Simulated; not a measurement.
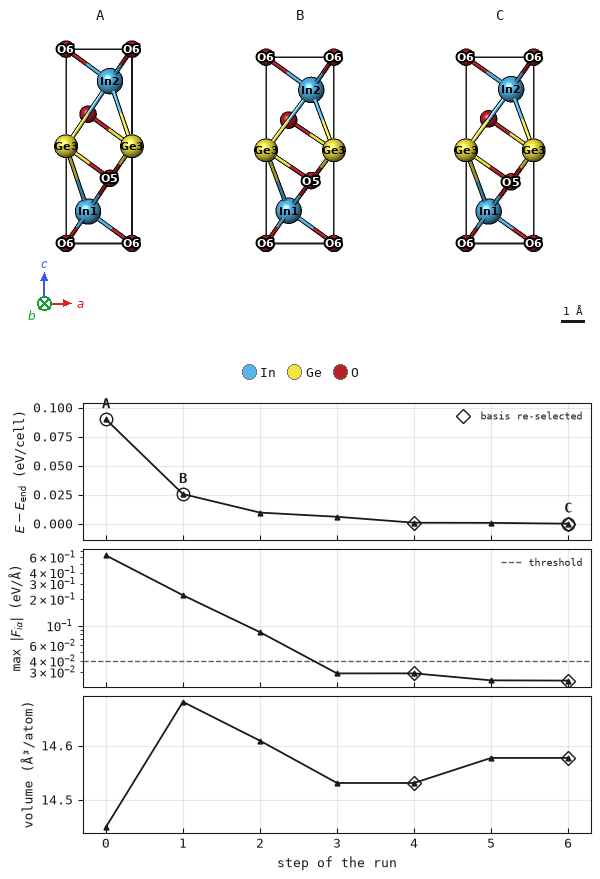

Frames of a relaxation of solid In2GeO3 (a generated structure, set up in P-3m1) (coarse preliminary run), marked on the history of the run. Style: ball-and-stick. Shown: the cell of the calculation, along the b axis.

Level of theory: DFT PBE, scalar-relativistic, plane waves, PAW. Settings: plane-wave cutoff 420 eV; k-point mesh 6 × 6 × 2; occupations gaussian; smearing width 0.1 eV; no spin polarisation; cell and atoms relaxed; force threshold 0.04 eV/Å; at most 70 steps.

> Describe the path.

The largest moves relative to the cell, 0.057 Å, are those of In atoms. By element the largest moves are In 0.057 Å, O 0.034 Å. Ge stays in place. Cell: a = b 3.397 → 3.486 Å (+2.6 %), c 8.673 → 8.311 Å (−4.2 %). Volume +0.9 %. Near-neighbour distances that change, for instance: Ge–In 3.508 → 3.391 Å, In–O 2.455 → 2.409 Å, In–O 2.427 → 2.467 Å, Ge–O 2.428 → 2.455 Å. Among the angles between lasting bonds that change: In–O–In 87.6° → 92.7°, O–In–O 87.6° → 92.7°, O–In–O 91.8° → 88.7°. The space group stays P-3m1 (No. 164). After 4 accepted moves (6 points after the start) the energy has fallen by 89.9 meV per cell of the calculation. Largest force component: 0.63 eV/Å at the start, 0.024 eV/Å at the end. Pressure: 1.23 GPa at the start and −0.08 GPa at the end. The SCF was repeated twice at an unchanged geometry on a basis and grid sized afresh for the cell, which shifted the energy by 5.1 meV per cell of the calculation at most. Cost: 18 s on 1 thread of Arm Neoverse V2 (shared host), peak memory 0.37 GiB. From step 0 to 1: In atoms move most (0.09 Å), volume +1.6 %, energy −64.4 meV per cell of the calculation. From step 1 to 6: O atoms move most (0.06 Å), volume −0.7 %, energy −25.5 meV per cell of the calculation.

| step | E − E(0), meV/atom | largest force component, eV/Å | pressure, GPa | volume, Å³/atom | note |
| --- | --- | --- | --- | --- | --- |
| 0 | 0.00 | 0.6257 | 1.23 | 14.450 |  |
| 1 | -10.73 | 0.2213 | -1.06 | 14.681 |  |
| 2 | -13.38 | 0.0844 | -0.41 | 14.609 |  |
| 3 | -13.99 | 0.0288 | 0.23 | 14.531 |  |
| 4 | -14.84 | 0.0288 | 0.31 | 14.531 | same geometry, new basis |
| 5 | -14.86 | 0.0240 | -0.09 | 14.577 |  |
| 6 | -14.98 | 0.0239 | -0.08 | 14.577 | same geometry, new basis |
